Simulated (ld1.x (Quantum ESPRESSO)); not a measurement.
# Pseudopotential generation for Ga: ultrasoft, revPBE

Task: generate the file, and judge it by its errors in other configurations, its logarithmic derivatives, its ghosts and its cutoff.

The numbers are computed with ld1.x (Quantum ESPRESSO) 7.5 (revPBE, scalar-relativistic, spin-unpolarised reference atom).

### 1 The atom and the settings

Typed settings, in words:

```json
{
 "element": "gallium (Ga, Z = 31)",
 "type": "ultrasoft",
 "frozen core": "[Ar]",
 "valence charge": "13",
 "reference configuration": "3d10 4s1 4p0 (charge +2)",
 "partial waves": "4s (bound): rcut 1.80, rcutus 1.95 bohr; 4s channel at -1.6 Ry: rcut 1.80, rcutus 1.95 bohr; 4p (bound, empty): rcut 1.40, rcutus 1.55 bohr; 4p channel at 0.25 Ry: rcut 1.40, rcutus 1.55 bohr; 3d (bound): rcut 0.90, rcutus 1.00 bohr; 3d channel at -2.1 Ry: rcut 0.90, rcutus 1.00 bohr",
 "local potential": "all-electron potential smoothed inside 0.75 bohr (lloc = -1)",
 "core correction": "not asked for",
 "augmentation charge": "PSQ, inside the norm-conserving radii"
}
```

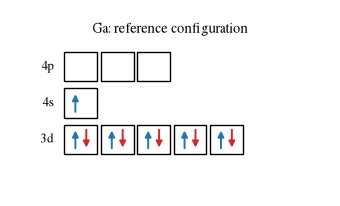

The outer shells as boxes. The arrows follow Hund's rule for the drawing; the calculation itself is spin-unpolarised.

An earlier all-electron run gives the scale for the radii.

All-electron outer shells of the reference configuration (revPBE, scalar-relativistic, ld1.x):

| shell | level (eV) | outermost node (bohr) | outermost maximum (bohr) |
| --- | --- | --- | --- |
| 3p | -119.15 | 0.24 | 0.56 |
| 3d | -39.26 | – | 0.54 |
| 4s | -25.88 | 0.80 | 1.78 |
| 4p | -17.59 | 0.86 | 2.12 |
| 4f | -3.98 | – | 5.92 |

### 2 Generating the potential

Ga.in

```
 &input
   title='Ga', zed=31., rel=1, dft='REVPBE', iswitch=3,
   config='[Ar] 3d10 4s1 4p0',
   nld=3, rlderiv=2.15, eminld=-5.0, emaxld=5.0, deld=0.02
 /
 &inputp
   pseudotype=3, tm=.true., lloc=-1, rcloc=0.75,
   nlcc=.false.,
   which_augfun='PSQ', rmatch_augfun_nc=.true.,
   file_pseudopw='Ga.UPF', file_wfcaegen='ae.wfc', file_wfcncgen='nc.wfc', file_beta='beta', file_chi='chi', file_wfcusgen='us.wfc'
 /
6
4S  1  0   1.00   0.00  1.80  1.95  0.0
4S  1  0   0.00  -1.60  1.80  1.95  0.0
4P  2  1   0.00   0.00  1.40  1.55  0.0
4P  2  1   0.00   0.25  1.40  1.55  0.0
3D  3  2  10.00   0.00  0.90  1.00  0.0
3D  3  2   0.00  -2.10  0.90  1.00  0.0
 &test
   configts(1)='3d10 4s1 4p0'
 /
```

Command:

```
ld1.x < Ga.in > Ga.out
```

Output in Ga.out (without the banner and most projector matrices):

```text
     Program LD1 v.7.5
     --------------------------- All-electron run ----------------------------

     Ga
     scalar relativistic calculation

     atomic number is 31.00
     dft =REVPBE   lsd =0 sic =0 latt =0  beta=0.20 tr2=1.0E-14
     Exchange-correlation= REVPBE
                           (   1   4   4   4   0   0   0)
     mesh =1205 r(mesh) = 101.09016 a.u. xmin = -7.00 dx = 0.01250
     1 Ry =  13.60569312 eV, c = 137.03599908

     n l     nl                  e(Ry)          e(Ha)          e(eV)
     1 0     1S 1( 2.00)      -753.4497      -376.7249    -10251.2057
     2 0     2S 1( 2.00)       -94.2697       -47.1348     -1282.6040
     2 1     2P 1( 6.00)       -82.2396       -41.1198     -1118.9267
     3 0     3S 1( 2.00)       -12.3822        -6.1911      -168.4683
     3 1     3P 1( 6.00)        -8.7571        -4.3786      -119.1470
     3 2     3D 1(10.00)        -2.8857        -1.4428       -39.2613
     4 0     4S 1( 1.00)        -1.9020        -0.9510       -25.8774
     4 1     4P 1( 0.00)        -1.2927        -0.6463       -17.5877

     final scf error:  5.6E-15 reached in  43 iterations

     Etot =   -3886.238157 Ry,   -1943.119078 Ha,  -52874.963765 eV

     Ekin =    3952.408279 Ry,    1976.204140 Ha,   53775.254141 eV
     Encl =   -9322.332914 Ry,   -4661.166457 Ha, -126836.800816 eV
     Eh   =    1634.048791 Ry,     817.024396 Ha,   22232.366404 eV
     Exc  =    -150.362313 Ry,     -75.181157 Ha,   -2045.783493 eV

     normalization and overlap integrals

     s(1S/1S) =  1.000000  <r> =   0.0486  <r2> =    0.0032  r(max) =   0.0319
     s(2S/2S) =  1.000000  <r> =   0.2178  <r2> =    0.0559  r(max) =   0.1833
     s(2P/2P) =  1.000000  <r> =   0.1907  <r2> =    0.0446  r(max) =   0.1464
     s(3S/3S) =  1.000000  <r> =   0.6519  <r2> =    0.4906  r(max) =   0.5647
     s(3P/3P) =  1.000000  <r> =   0.6791  <r2> =    0.5438  r(max) =   0.5647
     s(3D/3D) =  1.000000  <r> =   0.7975  <r2> =    0.8226  r(max) =   0.5371
     s(4S/4S) =  1.000000  <r> =   2.0815  <r2> =    4.9401  r(max) =   1.7834
     s(4P/4P) =  1.000000  <r> =   2.5376  <r2> =    7.3864  r(max) =   2.1244

     ------------------------ End of All-electron run ------------------------

     --------------------- Generating US pseudopotential ---------------------

      Generating local potential from pseudized AE potential:
      Matching radius rcloc =   0.7500

      Local pseudo, rcloc= 0.753 Estimated cut-off energy=    42.82 Ry
      Wfc-us  4S rcutus= 1.946  Estimated cut-off energy=    12.11 Ry
      Wfc-us  4S rcutus= 1.946  Estimated cut-off energy=    12.63 Ry
      Wfc-us  4P rcutus= 1.554  Estimated cut-off energy=    28.82 Ry
      Wfc-us  4P rcutus= 1.554  Estimated cut-off energy=    30.60 Ry
      Wfc-us  3D rcutus= 0.991  Estimated cut-off energy=   117.62 Ry
      Wfc-us  3D rcutus= 0.991  Estimated cut-off energy=   122.43 Ry

     Q pseudized with Bessel functions
     Expected ecutrho=     594.7058 due to l1=  2   l2=  2

     ------------------- End of pseudopotential generation -------------------

     [... the all-electron block is printed once more ...]


     Computing logarithmic derivative in   2.13781
     Computing logarithmic derivative in   2.13781
     Computing the partial wave expansion
     R is outside the sphere for l=    0 j= 0.00
     R is outside the sphere for l=    0 j= 0.00
     R is outside the sphere for l=    1 j= 0.00
     R is outside the sphere for l=    1 j= 0.00
     R is outside the sphere for l=    2 j= 0.00
     R is outside the sphere for l=    2 j= 0.00

     ---------------------- Testing the pseudopotential ----------------------

     Ga
     scalar relativistic calculation

     atomic number is 31.00   valence charge is 13.00
     dft =REVPBE   lsd =0 sic =0 latt =0  beta=0.20 tr2=1.0E-14
     mesh =1205 r(mesh) = 101.09016 xmin = -7.00 dx = 0.01250

     n l     nl             e AE (Ry)        e PS (Ry)    De AE-PS (Ry)
     3 2     3D   1(10.00)       -2.88566       -2.88567        0.00002
     1 0     4S   1( 1.00)       -1.90196       -1.90196        0.00000
     2 1     4P   1( 0.00)       -1.29267       -1.29267       -0.00000

     eps = 3.2E-16  iter = 32

     Etot =   -3886.238157 Ry,   -1943.119078 Ha,  -52874.963765 eV
     Etotps =  -154.959336 Ry,     -77.479668 Ha,   -2108.329175 eV

     Ekin =     102.600812 Ry,      51.300406 Ha,    1395.955157 eV
     Encl =    -468.626942 Ry,    -234.313471 Ha,   -6375.994356 eV
     Ehrt =     130.186452 Ry,      65.093226 Ha,    1771.276920 eV
     Ecxc =     -20.069067 Ry,     -10.034533 Ha,    -273.053564 eV
     Epseu=     100.949408 Ry,      50.474704 Ha,    1373.486668 eV

     ---------------------- End of pseudopotential test ----------------------
```

It took 2 s on 1 thread, shared host. This counts the later configuration tests of the new file too.

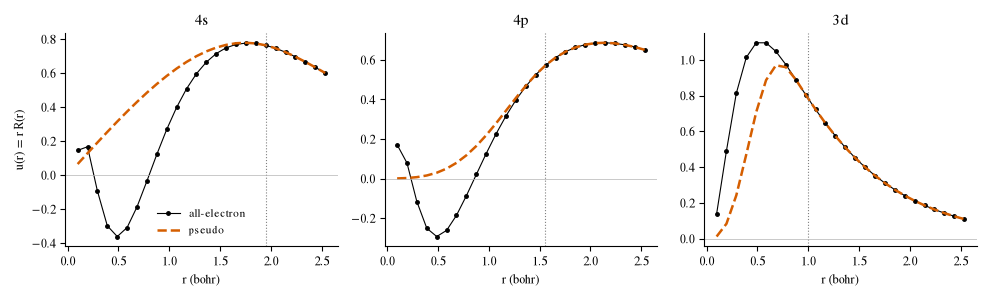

Bound waves of the atom and their pseudo partners (4s, 4p, 3d), with the matching radii dotted. The curves join 26 sampled radii, too few to resolve the innermost nodes.

### 3 Configuration tests

Ga.test.in

```
 &input
   title='Ga', zed=31., rel=1, dft='REVPBE', iswitch=2,
   config='[Ar] 3d10 4s1 4p0'
 /
 &test
   file_pseudo='Ga.UPF', nconf=8,
   configts(1)='3d10 4s1 4p0',
   configts(2)='3d10 4s2 4p1',
   configts(3)='3d10 4s2 4p0',
   configts(4)='3d10 4s0 4p0',
   configts(5)='3d10 4s2 4p1.3',
   configts(6)='3d9 4s0 4p0',
   configts(7)='3d10 4s2 4p0.5',
   configts(8)='3d10 4s1 4p1'
 /
```

Command:

```
ld1.x < Ga.test.in > Ga.test.out
```

Ga.test.out, the pseudopotential blocks, each with the warnings that came before it:

```text
     ---------------------- Testing the pseudopotential ----------------------

     Ga
     scalar relativistic calculation

     atomic number is 31.00   valence charge is 13.00
     dft =REVPBE   lsd =0 sic =0 latt =0  beta=0.20 tr2=1.0E-14
     mesh =1205 r(mesh) = 101.09016 xmin = -7.00 dx = 0.01250

     n l     nl             e AE (Ry)        e PS (Ry)    De AE-PS (Ry)
     3 2     3D   1(10.00)       -2.88566       -2.88567        0.00002
     1 0     4S   1( 1.00)       -1.90196       -1.90196        0.00000
     2 1     4P   1( 0.00)       -1.29267       -1.29267       -0.00000

     eps = 7.7E-16  iter = 32

     Etot =   -3886.238157 Ry,   -1943.119078 Ha,  -52874.963765 eV
     Etotps =  -154.959336 Ry,     -77.479668 Ha,   -2108.329174 eV

     Ekin =     102.600812 Ry,      51.300406 Ha,    1395.955158 eV
     Encl =    -468.626941 Ry,    -234.313471 Ha,   -6375.994353 eV
     Ehrt =     130.186452 Ry,      65.093226 Ha,    1771.276919 eV
     Ecxc =     -20.069067 Ry,     -10.034533 Ha,    -273.053564 eV
     Epseu=     100.949408 Ry,      50.474704 Ha,    1373.486667 eV

     ---------------------- End of pseudopotential test ----------------------

     BEWARE! Errors in PS-KS equations
     Warning: n=1, l=0 expected 0 nodes, found 1
     Warning: n=2, l=1 expected 0 nodes, found 1
     Warning: n=3, l=2 expected 0 nodes, found 1
     ---------------------- Testing the pseudopotential ----------------------

     Ga
     [...]
     n l     nl             e AE (Ry)        e PS (Ry)    De AE-PS (Ry)
     3 2     3D   1(10.00)       -1.40437       -1.40437        0.00000
     1 0     4S   1( 2.00)       -0.65282       -0.65677        0.00395
     2 1     4P   1( 1.00)       -0.18584       -0.18813        0.00229

     eps = 1.5E-24  iter =  4

     Etot =   -3888.193501 Ry,   -1944.096750 Ha,  -52901.567573 eV
     Etotps =   -15.545385 Ry,      -7.772692 Ha,    -211.505737 eV
     dEtot_ae =      -1.955344 Ry
     dEtot_ps =     139.413951 Ry,   Delta E=    -141.369295 Ry

     [...]
     ---------------------- End of pseudopotential test ----------------------
```

7 tests gave no usable energy difference (3d10 4s2 4p1; 3d10 4s2 4p0; 3d10 4s0 4p0; 3d10 4s2 4p1.3; others); the test run stopped with "negative rho".

### 4 Logarithmic derivatives

Taken from the files of the generation run. The phase is arctan(r·u′/u) with u = r·R, unwrapped, with energies in Ry. A pole is an energy at which the radial function vanishes at the test radius. The pseudo phase is shifted by a multiple of π to meet the all-electron one at the reference energy. Levels narrower than the energy grid can be missing from the poles. Left out: s, where the overlap operator is not positive , so their phases aren't trusted. The last column is the largest difference on the grid between −1 and +1 Ry.

| channel | radius (bohr) | reference (Ry) | poles AE | poles PS | window around the reference with phases within 0.05 rad (Ry) | largest difference near zero (rad) |
| --- | --- | --- | --- | --- | --- | --- |
| p | 2.14 | -1.29 | 1.90 | 1.90 | the whole range | 0.000 |
| d | 2.14 | -2.89 | -2.78, 4.32 | -2.78, 4.31 | the whole range | 0.003 |

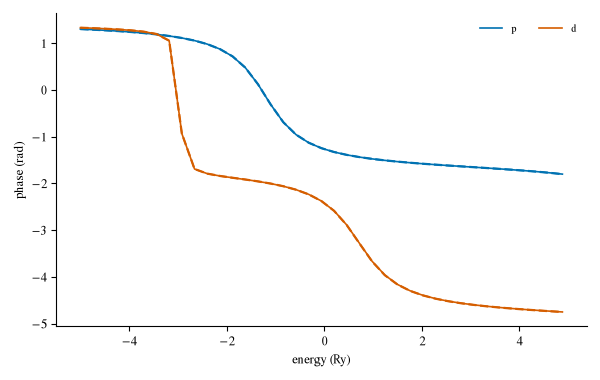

Phases by channel: all-electron solid, pseudo dashed.

### 5 Plane-wave convergence, by spherical Bessel functions

A separate test, outside the generator: the pseudo-atom's Hamiltonian at the reference potential is diagonalised in spherical Bessel functions j_l(qr) that vanish at 20 bohr, with q² up to the cutoff.

No cutoffs are read. The overlap operator is not positive in s (lowest eigenvalue -0.021), so the test is not defined there. Ghost test: ghost state, bound below the all-electron valence or empty levels of the same l: p at -114.5 eV (s not tested).

### 6 Outcome

| quantity | value |
| --- | --- |
| cutoffs | not determined |
| bound ghosts | p at -114.46 eV |
| configuration tests | no usable energy difference |
| largest phase difference near zero energy, channels read | 0.003 rad |
| lowest eigenvalue of the overlap (Bessel basis) | -0.021 (s) |
| density cutoff estimated by the generator | 595 Ry |

In words: It has a bound ghost (p), a state that the atom doesn't have, and that rules the file out. Close by lies the frozen 3p level (-119.1 eV). The overlap operator is not positive definite in s, so a plane-wave run would break down once the basis is large enough. The test run broke off, so later configurations gave nothing; no test gave an energy difference. No cutoffs are read. Near zero energy the phases of the channels with partial waves that could be evaluated agree within 0.003 rad. These are tests on the free atom; a crystal test is still owed.
